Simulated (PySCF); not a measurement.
# C5H11B: a tour of settings, part 2 of 2

PySCF 2.14.0. Atoms count from 0. The steps go on from the part before.

## (5) J couplings: OLYP/aug-pcSseg-1

The job: settings as JSON, then the geometry in Å.

```
{"job": {"kind": "j", "xc": "OLYP", "basis": "aug-pcSseg-1"}, "charge": 0, "multiplicity": 1}
C      2.615512    -0.246766    -0.130659
C      1.493303    -0.809980     0.277727
C      0.492960    -0.156866     1.182827
B     -0.819760     0.169574     0.344021
C     -1.687596    -1.003578    -0.248620
C     -1.197011     1.673261     0.066326
H      3.299331    -0.749153    -0.794065
H      2.903121     0.741579     0.189256
H      1.230386    -1.802641    -0.063824
H      0.260170    -0.859885     1.987156
H      0.940994     0.730477     1.631586
H     -1.454814    -1.105809    -1.309813
H     -2.755594    -0.799346    -0.196213
H     -1.506249    -1.972535     0.210914
H     -0.358490     2.201501    -0.386288
H     -1.401079     2.194919     1.001389
H     -2.062184     1.807278    -0.578350
```

With the program's defaults for keys left out, this is: OLYP/aug-pcSseg-1 indirect spin-spin coupling, non-relativistic, gas phase.

The log of the run:

```text
coarse grid: 13336 points
cycle   1  E = -221.6935336820  dE =  2.437e-01  |g| = 7.219e-01  |ddm| = 7.455e+00
cycle   2  E = -221.4932395548  dE =  2.003e-01  |g| = 1.085e+00  |ddm| = 3.051e+00
cycle   3  E = -221.8396720986  dE = -3.464e-01  |g| = 8.241e-02  |ddm| = 2.142e+00
cycle   4  E = -221.8403510495  dE = -6.790e-04  |g| = 6.822e-02  |ddm| = 3.423e-01
cycle   5  E = -221.8414978113  dE = -1.147e-03  |g| = 2.184e-02  |ddm| = 1.663e-01
cycle   6  E = -221.8416289720  dE = -1.312e-04  |g| = 3.187e-03  |ddm| = 6.067e-02
cycle   7  E = -221.8416315415  dE = -2.569e-06  |g| = 7.875e-04  |ddm| = 1.091e-02
final grid: 126344 points
cycle   8  E = -221.8633640436  dE = -8.712e-05  |g| = 1.130e-02  |ddm| = 3.942e-01
cycle   9  E = -221.8633148892  dE =  4.915e-05  |g| = 1.733e-02  |ddm| = 6.296e-02
cycle  10  E = -221.8633985742  dE = -8.369e-05  |g| = 2.674e-03  |ddm| = 3.619e-02
cycle  11  E = -221.8634005167  dE = -1.942e-06  |g| = 3.842e-04  |ddm| = 5.210e-03
cycle  12  E = -221.8634005556  dE = -3.895e-08  |g| = 8.662e-05  |ddm| = 1.284e-03
cycle  13  E = -221.8634005576  dE = -1.945e-09  |g| = 2.875e-05  |ddm| = 4.223e-04
cycle  14  E = -221.8634005578  dE = -2.145e-10  |g| = 9.271e-06  |ddm| = 9.344e-05
converged SCF energy = -221.8634005578

Indirect spin-spin couplings (Hz)
  i      j    bonds     total        FC       PSO       DSO        SD
  0 C    1 C    1     99.616   107.983    -8.513     0.146         -
  0 C    2 C    2     -1.847    -1.388    -0.411    -0.049         -
  0 C    3 B    3      4.010     3.566     0.184    -0.039     0.299
  0 C    4 C    4     -0.162    -0.164     0.041    -0.039         -
  0 C    6 H    1    162.099   160.723     0.798     0.577         -
  0 C    7 H    1    153.371   152.016     0.736     0.618         -
  0 C    8 H    2     -1.667    -0.039    -1.085    -0.543         -
  0 C    9 H    3      8.043     8.227     0.251    -0.434         -
  0 C   10 H    3      5.634     6.015    -0.395     0.014         -
  0 C   11 H    5      0.494     0.489     0.078    -0.072         -
  0 C   16 H    5      0.208     0.233     0.155    -0.181         -
  1 C    2 C    1     47.428    48.814    -1.594     0.208         -
  1 C    3 B    2     -2.531    -2.332    -0.058     0.061    -0.203
  1 C    4 C    3      0.588     0.605    -0.040     0.023         -
  1 C    5 C    3      0.572     0.520     0.068    -0.016         -
  1 C    6 H    2     -3.204    -1.478    -1.176    -0.550         -
  1 C    7 H    2     -4.532    -2.729    -1.279    -0.524         -
  1 C    8 H    1    159.679   158.530     0.300     0.849         -
  1 C    9 H    2    -10.662   -10.545    -0.029    -0.087         -
  1 C   10 H    2     -4.656    -4.308    -0.221    -0.127         -
  1 C   11 H    4      0.983     0.936    -0.062     0.109         -
  1 C   12 H    4      1.273     1.298     0.223    -0.248         -
  1 C   14 H    4      0.480     0.469    -0.037     0.048         -
  1 C   15 H    4      0.817     0.850     0.159    -0.192         -
  2 C    3 B    1     53.874    55.210    -1.879     0.247     0.295
  2 C    4 C    2      2.856     3.070    -0.225     0.010         -
  2 C    5 C    2      3.134     3.342    -0.221     0.014         -
  2 C    6 H    3      9.061     9.237     0.312    -0.488         -
  2 C    7 H    3      5.161     5.342    -0.168    -0.012         -
  2 C    8 H    2      4.183     4.402     0.019    -0.237         -
  2 C    9 H    1    137.075   134.700     1.541     0.834         -
  2 C   10 H    1    132.695   130.590     1.258     0.847         -
  2 C   11 H    3     -0.004     0.064     0.088    -0.157         -
  2 C   12 H    3      2.139     2.220     0.197    -0.279         -
  2 C   13 H    3      2.184     2.225    -0.138     0.097         -
  2 C   14 H    3      0.414     0.471    -0.108     0.051         -
  2 C   15 H    3      0.529     0.585    -0.071     0.015         -
  2 C   16 H    3      6.151     6.241     0.232    -0.322         -
  3 B    4 C    1     64.201    65.775    -2.056     0.202     0.280
  3 B    5 C    1     62.087    63.686    -2.072     0.200     0.273
  3 B    6 H    4     -1.051    -1.049     0.304    -0.291    -0.014
  3 B    7 H    4     -1.321    -1.334     0.114    -0.099    -0.002
  3 B    8 H    3      0.741     0.866    -0.109     0.032    -0.048
  3 B    9 H    2     -3.192    -3.125    -0.114    -0.107     0.154
  3 B   10 H    2     -3.852    -3.402    -0.333    -0.154     0.037
  3 B   11 H    2      0.528     0.395     0.014    -0.122     0.242
  3 B   12 H    2     -1.992    -1.676    -0.183    -0.224     0.091
  3 B   13 H    2     -3.566    -3.055    -0.312    -0.245     0.045
  3 B   14 H    2     -1.201    -1.081    -0.104    -0.168     0.151
  3 B   15 H    2      0.270     0.308    -0.043    -0.178     0.183
  3 B   16 H    2     -4.333    -3.765    -0.336    -0.265     0.033
  4 C    5 C    2      4.103     4.344    -0.235    -0.006         -
  4 C    7 H    5      0.158     0.183     0.160    -0.185         -
  4 C    8 H    4      0.169     0.133    -0.149     0.186         -
  4 C    9 H    3      1.113     1.166    -0.062     0.009         -
  4 C   10 H    3      4.715     4.811     0.252    -0.348         -
  4 C   11 H    1    126.598   124.039     1.965     0.595         -
  4 C   12 H    1    124.888   122.525     1.795     0.567         -
  4 C   13 H    1    126.132   123.838     1.714     0.580         -
  4 C   14 H    3      1.629     1.711     0.185    -0.267         -
  4 C   15 H    3      0.760     0.849     0.168    -0.257         -
  4 C   16 H    3      3.054     3.097    -0.091     0.048         -
  5 C    9 H    3      1.352     1.429     0.193    -0.269         -
  5 C   10 H    3      3.434     3.446    -0.116     0.104         -
  5 C   11 H    3     -0.534    -0.455     0.008    -0.087         -
  5 C   12 H    3      1.782     1.858    -0.078     0.002         -
  5 C   13 H    3      5.989     6.092     0.251    -0.354         -
  5 C   14 H    1    124.997   122.559     1.858     0.581         -
  5 C   15 H    1    127.291   124.784     1.934     0.573         -
  5 C   16 H    1    124.725   122.476     1.694     0.555         -
  6 H    7 H    2     -2.897    -2.817     3.467    -3.546         -
  6 H    8 H    3      8.239     8.635     0.289    -0.685         -
  6 H    9 H    4     -2.848    -2.605     1.435    -1.678         -
  6 H   10 H    4     -0.280     0.042     1.368    -1.691         -
  7 H    8 H    3     14.094    14.927     2.498    -3.331         -
  7 H    9 H    4     -2.816    -2.591     1.135    -1.360         -
  7 H   10 H    4     -0.242    -0.394    -1.389     1.541         -
  7 H   11 H    6     -0.213    -0.128     0.499    -0.585         -
  8 H    9 H    3      4.200     4.223     0.246    -0.269         -
  8 H   10 H    3      8.706     9.129     2.404    -2.828         -
  8 H   11 H    5      0.382     0.271    -0.768     0.879         -
  8 H   13 H    5      0.362     0.165    -1.335     1.531         -
  9 H   10 H    2    -11.237   -11.311     2.259    -2.185         -
  9 H   11 H    4      1.869     2.032     0.995    -1.158         -
  9 H   14 H    4      1.447     1.641     1.207    -1.402         -
  9 H   15 H    4      0.397     0.486     0.462    -0.551         -
 10 H   11 H    4     -0.540    -0.325     1.196    -1.411         -
 10 H   12 H    4      0.560     0.769     1.155    -1.363         -
 10 H   14 H    4      0.181     0.095    -0.718     0.804         -
 10 H   16 H    4      0.471     0.636     1.181    -1.345         -
 11 H   12 H    2    -16.898   -16.956     2.568    -2.509         -
 11 H   13 H    2    -14.937   -14.982     2.593    -2.547         -
 11 H   14 H    4      1.991     2.088     0.393    -0.490         -
 11 H   15 H    4      2.314     2.530     1.270    -1.486         -
 12 H   13 H    2    -10.997   -11.015     2.733    -2.714         -
 12 H   14 H    4      1.777     1.962     1.129    -1.314         -
 13 H   14 H    4     -0.764    -0.541     1.260    -1.483         -
 13 H   15 H    4      1.262     1.460     1.060    -1.258         -
 13 H   16 H    4      0.292     0.474     1.205    -1.387         -
 14 H   15 H    2    -17.419   -17.482     2.540    -2.478         -
 14 H   16 H    2    -12.249   -12.264     2.711    -2.696         -
 15 H   16 H    2    -13.131   -13.157     2.725    -2.699         -
```

Run time: 72 s. Hardware: 1 thread of Intel Xeon Platinum 8488C, shared host; peak memory 0.87 GiB.

This basis has no tight s functions, so the Fermi-contact terms are rough.

A choice of the couplings up to four bonds, sorted by the number of bonds, with means over like pairs; isotopes 11B, 13C, 1H:

```csv
pair,bonds,J (Hz),Fermi contact (Hz),dihedral (°)
C0–H6,1,162.1,160.7,–
C1–H8,1,159.7,158.5,–
C0–H7,1,153.4,152.0,–
C2–H9,1,134.9,132.6,–
C4–H11,1,125.8,123.4,–
C0–C1,1,99.6,108.0,–
B3–C4,1,63.1,64.7,–
C2–B3,1,53.9,55.2,–
C1–C2,1,47.4,48.8,–
H11–H12,2,-14.3,-14.3,–
H9–H10,2,-11.2,-11.3,–
C1–H9,2,-7.7,-7.4,–
C1–H7,2,-4.5,-2.7,–
C2–H8,2,4.2,4.4,–
C4–C5,2,4.1,4.3,–
B3–H9,2,-3.5,-3.3,–
C1–H6,2,-3.2,-1.5,–
C2–C4,2,3.0,3.2,–
H7–H8,3,14.1,14.9,180
C2–H6,3,9.1,9.2,-179
H6–H8,3,8.2,8.6,-1
C0–H9,3,6.8,7.1,–
H8–H9,3,6.5,6.7,–
C2–H7,3,5.2,5.3,1
C0–B3,3,4.0,3.6,110
C4–H9,3,2.7,2.7,–
C4–H14,3,2.1,2.2,–
H6–H9,4,-1.6,-1.3,–
H7–H9,4,-1.5,-1.5,–
B3–H7,4,-1.3,-1.3,–
B3–H6,4,-1.1,-1.0,–
```

Means hide unlike values in this fixed geometry: C1–H9 from -10.7 to -4.7 Hz; H8–H9 from 4.2 to 8.7 Hz; C4–H14 from -0.5 to 6.0 Hz. They hold only if the pairs exchange fast.

The spin-dipole term was solved for some atoms only; pairs without it lack that part.

Quadrupole couplings from the field gradients of the same density:

```csv
atom,isotope,eQq/h (MHz),η
B3,11B,5.500,0.04
```

Joined with the shifts from before (B97-D/pcSseg-1, unscaled), the couplings predict the line list below for 600 MHz. Couplings to quadrupolar nuclei are left out.

1H NMR δ 6.07 (ddt, J = 14.1, 8.2, 6.5 Hz, 1H), 5.15 (ddt, J = 14.1, 2.9, 1.5 Hz, 1H), 4.98 (ddt, J = 8.2, 2.9, 1.6 Hz, 1H), 2.40 (dt, J = 6.5, 1.5 Hz, 2H), 0.92 (s, 6H). The letters are first-order; like nuclei with unlike couplings give more lines.

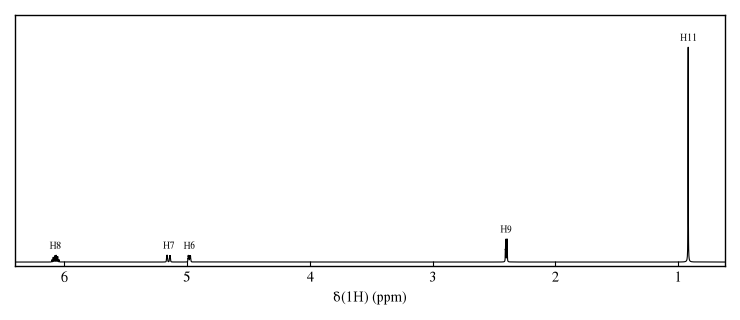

Simulated proton spectrum at 600 MHz, by exact diagonalisation of each spin system; lines 1.2 Hz wide, exchangeable protons uncoupled.

## (6) Spin-spin couplings: PBE0/pcSseg-1

The job, as its differences from that of step 5:

```diff
@@ -1,2 +1,2 @@
-{"job": {"kind": "j", "xc": "OLYP", "basis": "aug-pcSseg-1"}, "charge": 0, "multiplicity": 1}
+{"job": {"kind": "j", "xc": "PBE0", "basis": "pcSseg-1", "grid": 4, "scf": {"aux": "def2-universal-jkfit"}}, "charge": 0, "multiplicity": 1}
 C      2.615512    -0.246766    -0.130659
```

With the program's defaults for keys left out, this is: PBE0/pcSseg-1 indirect spin-spin coupling, non-relativistic, gas phase.

The log of the run:

```text
final grid: 343936 points
cycle   1  E = -221.6071614657  dE =  4.011e-01  |g| = 5.124e-01  |ddm| = 3.435e+00
cycle   2  E = -221.6041389919  dE =  3.022e-03  |g| = 5.291e-01  |ddm| = 8.922e-01
cycle   3  E = -221.6785719959  dE = -7.443e-02  |g| = 1.852e-02  |ddm| = 4.703e-01
cycle   4  E = -221.6786162520  dE = -4.426e-05  |g| = 1.364e-02  |ddm| = 3.082e-02
cycle   5  E = -221.6786573444  dE = -4.109e-05  |g| = 5.298e-03  |ddm| = 1.451e-02
cycle   6  E = -221.6786644816  dE = -7.137e-06  |g| = 8.747e-04  |ddm| = 4.819e-03
cycle   7  E = -221.6786646799  dE = -1.983e-07  |g| = 1.991e-04  |ddm| = 9.576e-04
cycle   8  E = -221.6786646899  dE = -9.981e-09  |g| = 5.318e-05  |ddm| = 2.406e-04
cycle   9  E = -221.6786646906  dE = -7.371e-10  |g| = 1.114e-05  |ddm| = 6.158e-05
converged SCF energy = -221.6786646906

Indirect spin-spin couplings (Hz)
  i      j    bonds     total        FC       PSO       DSO        SD
  0 C    1 C    1     97.122   106.250    -9.272     0.143         -
  0 C    2 C    2     -1.631    -1.136    -0.445    -0.049         -
  0 C    3 B    3      5.055     4.565     0.168    -0.039     0.360
  0 C    4 C    4     -0.244    -0.241     0.037    -0.039         -
  0 C    6 H    1    161.168   159.846     0.751     0.571         -
  0 C    7 H    1    159.025   157.700     0.713     0.613         -
  0 C    8 H    2     -3.946    -2.212    -1.190    -0.544         -
  0 C    9 H    3      9.958    10.156     0.236    -0.434         -
  0 C   10 H    3      5.775     6.181    -0.420     0.014         -
  0 C   11 H    5      0.500     0.503     0.069    -0.073         -
  0 C   12 H    5     -0.170    -0.127     0.215    -0.258         -
  0 C   16 H    5      0.227     0.264     0.144    -0.181         -
  1 C    2 C    1     47.949    49.233    -1.490     0.206         -
  1 C    3 B    2     -5.405    -5.157    -0.041     0.061    -0.269
  1 C    4 C    3      0.651     0.666    -0.038     0.023         -
  1 C    5 C    3      0.486     0.434     0.068    -0.016         -
  1 C    6 H    2     -4.581    -2.745    -1.286    -0.551         -
  1 C    7 H    2     -5.703    -3.785    -1.394    -0.524         -
  1 C    8 H    1    155.728   154.555     0.331     0.842         -
  1 C    9 H    2    -12.408   -12.318    -0.002    -0.088         -
  1 C   10 H    2     -5.153    -4.807    -0.219    -0.127         -
  1 C   11 H    4      0.802     0.744    -0.051     0.110         -
  1 C   12 H    4      1.174     1.202     0.220    -0.247         -
  1 C   14 H    4      0.362     0.353    -0.039     0.048         -
  1 C   15 H    4      0.781     0.820     0.153    -0.192         -
  2 C    3 B    1     55.779    57.086    -1.901     0.246     0.348
  2 C    4 C    2      3.129     3.355    -0.236     0.010         -
  2 C    5 C    2      3.498     3.715    -0.230     0.014         -
  2 C    6 H    3      8.910     9.088     0.310    -0.488         -
  2 C    7 H    3      5.679     5.876    -0.184    -0.012         -
  2 C    8 H    2      3.305     3.492     0.050    -0.237         -
  2 C    9 H    1    137.278   134.813     1.633     0.832         -
  2 C   10 H    1    138.805   136.587     1.369     0.848         -
  2 C   11 H    3      0.185     0.251     0.091    -0.157         -
  2 C   12 H    3      2.502     2.587     0.194    -0.279         -
  2 C   13 H    3      2.518     2.558    -0.137     0.097         -
  2 C   14 H    3      0.568     0.627    -0.110     0.051         -
  2 C   15 H    3      0.446     0.505    -0.075     0.015         -
  2 C   16 H    3      6.456     6.549     0.229    -0.322         -
  3 B    4 C    1     60.914    62.509    -2.111     0.201     0.315
  3 B    5 C    1     60.623    62.238    -2.126     0.199     0.311
  3 B    6 H    4     -1.585    -1.566     0.286    -0.291    -0.014
  3 B    7 H    4     -1.694    -1.706     0.106    -0.099     0.005
  3 B    8 H    3      1.654     1.766    -0.092     0.032    -0.052
  3 B    9 H    2     -5.533    -5.513    -0.073    -0.108     0.160
  3 B   10 H    2     -5.254    -4.816    -0.323    -0.155     0.039
  3 B   11 H    2     -1.869    -2.041     0.052    -0.122     0.241
  3 B   12 H    2     -3.061    -2.752    -0.177    -0.224     0.092
  3 B   13 H    2     -4.627    -4.115    -0.313    -0.246     0.047
  3 B   14 H    2     -2.563    -2.470    -0.078    -0.168     0.153
  3 B   15 H    2     -2.105    -2.092    -0.018    -0.178     0.183
  3 B   16 H    2     -4.983    -4.407    -0.345    -0.266     0.035
  4 C    5 C    2      3.910     4.163    -0.246    -0.006         -
  4 C    7 H    5      0.190     0.225     0.150    -0.185         -
  4 C    9 H    3      1.127     1.180    -0.063     0.009         -
  4 C   10 H    3      4.794     4.894     0.249    -0.348         -
  4 C   11 H    1    123.158   120.513     2.053     0.592         -
  4 C   12 H    1    130.425   127.995     1.865     0.566         -
  4 C   13 H    1    132.348   129.975     1.793     0.579         -
  4 C   14 H    3      1.796     1.883     0.180    -0.267         -
  4 C   15 H    3      0.871     0.966     0.162    -0.257         -
  4 C   16 H    3      3.197     3.250    -0.100     0.048         -
  5 C    9 H    3      1.551     1.629     0.191    -0.269         -
  5 C   10 H    3      3.446     3.459    -0.117     0.104         -
  5 C   11 H    3     -0.550    -0.464     0.001    -0.087         -
  5 C   12 H    3      1.718     1.804    -0.088     0.001         -
  5 C   13 H    3      6.066     6.177     0.243    -0.354         -
  5 C   14 H    1    126.553   124.032     1.942     0.579         -
  5 C   15 H    1    125.978   123.396     2.012     0.570         -
  5 C   16 H    1    132.860   130.540     1.765     0.554         -
  6 H    7 H    2     -2.668    -2.560     3.438    -3.546         -
  6 H    8 H    3      8.355     8.838     0.204    -0.687         -
  6 H    9 H    4     -3.617    -3.308     1.369    -1.678         -
  6 H   10 H    4     -0.684    -0.302     1.307    -1.690         -
  6 H   12 H    6     -0.157     0.002     0.751    -0.910         -
  6 H   16 H    6     -0.212    -0.067     0.638    -0.782         -
  7 H    8 H    3     13.758    14.717     2.370    -3.329         -
  7 H    9 H    4     -3.612    -3.323     1.071    -1.360         -
  7 H   10 H    4     -0.383    -0.548    -1.374     1.539         -
  7 H   11 H    6     -0.262    -0.138     0.461    -0.585         -
  7 H   16 H    6     -0.178    -0.067     0.501    -0.612         -
  8 H    9 H    3      4.548     4.545     0.271    -0.269         -
  8 H   10 H    3      8.752     9.194     2.382    -2.825         -
  8 H   11 H    5      0.298     0.153    -0.732     0.878         -
  8 H   13 H    5      0.274     0.011    -1.267     1.530         -
  8 H   14 H    5     -0.173    -0.042     0.596    -0.728         -
  8 H   15 H    5     -0.156     0.021     0.943    -1.121         -
  9 H   10 H    2    -11.803   -11.845     2.231    -2.189         -
  9 H   11 H    4      1.546     1.731     0.973    -1.158         -
  9 H   14 H    4      1.111     1.331     1.182    -1.402         -
  9 H   15 H    4      0.283     0.381     0.452    -0.551         -
  9 H   16 H    4     -0.153     0.087     1.164    -1.405         -
 10 H   11 H    4     -0.612    -0.366     1.164    -1.410         -
 10 H   12 H    4      0.474     0.713     1.124    -1.363         -
 10 H   13 H    4     -0.198     0.008     1.164    -1.371         -
 10 H   16 H    4      0.206     0.409     1.143    -1.345         -
 11 H   12 H    2    -17.943   -17.928     2.495    -2.510         -
 11 H   13 H    2    -15.471   -15.438     2.515    -2.548         -
 11 H   14 H    4      1.795     1.918     0.368    -0.490         -
 11 H   15 H    4      1.758     2.023     1.220    -1.485         -
 11 H   16 H    4     -0.232    -0.221    -0.158     0.147         -
 12 H   13 H    2    -11.619   -11.534     2.631    -2.716         -
 12 H   14 H    4      1.360     1.591     1.083    -1.314         -
 13 H   14 H    4     -0.872    -0.601     1.213    -1.483         -
 13 H   15 H    4      1.166     1.406     1.017    -1.257         -
 14 H   15 H    2    -18.589   -18.585     2.475    -2.478         -
 14 H   16 H    2    -12.857   -12.777     2.617    -2.697         -
 15 H   16 H    2    -13.724   -13.653     2.629    -2.700         -
```

Run time: 59 s. Hardware: 1 thread of Intel Xeon Platinum 8488C, shared host; peak memory 0.97 GiB.

This basis has no tight s functions, so the Fermi-contact terms are rough.

This run: J(C0,H6) 161.2 Hz, J(C0,H7) 159.0 Hz, J(C1,H8) 155.7 Hz (means over like pairs).

## (7) Comparing the runs: NMR shifts

Shifts (ppm) of some atoms, chosen among heavy atoms and hydrogens apart, means over like atoms, with basis size and wall time:

| run | C1 | C0 | C2 | C4 | H8 | H6 | H9 | functions | time |
| --- | --- | --- | --- | --- | --- | --- | --- | --- | --- |
| B97-D/pcSseg-1 | 135.3 | 113.8 | 44.0 | 13.7 | 6.07 | 4.98 | 2.40 | 157 | 26 s |
| PW91/6-311+G(2d,p) | 138.9 | 114.5 | 46.5 | 13.7 | 6.38 | 5.04 | 2.63 | 228 | 76 s |

## (8) Side by side: spin-spin couplings

Couplings (Hz), each a mean over the pairs like the one named, with basis size and wall time:

| run | C0–H6 | C1–H8 | C0–H7 | C2–H9 | C4–H11 | C0–C1 | B3–C4 | functions | time |
| --- | --- | --- | --- | --- | --- | --- | --- | --- | --- |
| OLYP/aug-pcSseg-1 | 162.1 | 159.7 | 153.4 | 134.9 | 125.8 | 99.6 | 63.1 | 255 | 72 s |
| PBE0/pcSseg-1 | 161.2 | 155.7 | 159.0 | 138.0 | 128.6 | 97.1 | 60.8 | 157 | 59 s |

## (9) Summary of results

The summary covers parts 1 to 2.

| quantity | value |
| --- | --- |
| lowest singlet (PBE0/6-311+G(2d,p)) | 5.30 eV (234 nm), f = 0.053 |
| brightest single state of those computed | state 5, 6.79 eV, f = 0.146 |
| lowest triplet | 4.18 eV |
| 13C shifts against TMS (B97-D/pcSseg-1, means over atoms taken as alike) | 135.3, 113.8, 44.0, 13.7 ppm |
| 1H shifts against TMS (B97-D/pcSseg-1, means over atoms taken as alike) | 6.07, 5.15, 4.98, 2.40, 0.92 ppm |
| 11B shifts against BF3·OEt2 (B97-D/pcSseg-1) | 79.9 ppm |
| largest coupling of the table (OLYP/aug-pcSseg-1) | 1J(C,H) C0–H6, 162.1 Hz |
| range of the shift of C1 | 135.3 to 138.9 ppm |
| range of J(C0,H6), mean over like pairs | 161.2 to 162.1 Hz |

In words: Single values in the summary come from the first sound run of each kind (PBE0/6-311+G(2d,p); B97-D/pcSseg-1; OLYP/aug-pcSseg-1), which need not be the best level. The first singlet state (HOMO→LUMO 0.92) lies at 5.30 eV and is bright; of the 6 states computed, the strongest absorption comes from state 5 at 6.79 eV. The lowest triplet lies 1.11 eV below the lowest singlet (triplets in Tamm-Dancoff, singlets in full TDDFT). C1 (alkene CH) lies farthest downfield among carbon, at 135.3 ppm; an sp2 carbon of a C=C bond. H8 (hydrogen on an alkene CH) lies farthest downfield among hydrogen, at 6.07 ppm; a vinylic proton, deshielded by the sp2 carbon and the C=C anisotropy. In the run at OLYP/aug-pcSseg-1, the largest coupling of the table is C0–H6, 162.1 Hz, of which the Fermi-contact term gives 160.7 Hz. Couplings across rotatable bonds belong to this one conformer; where others are populated, the observed values are averages. Couplings from bases without tight functions are rough.
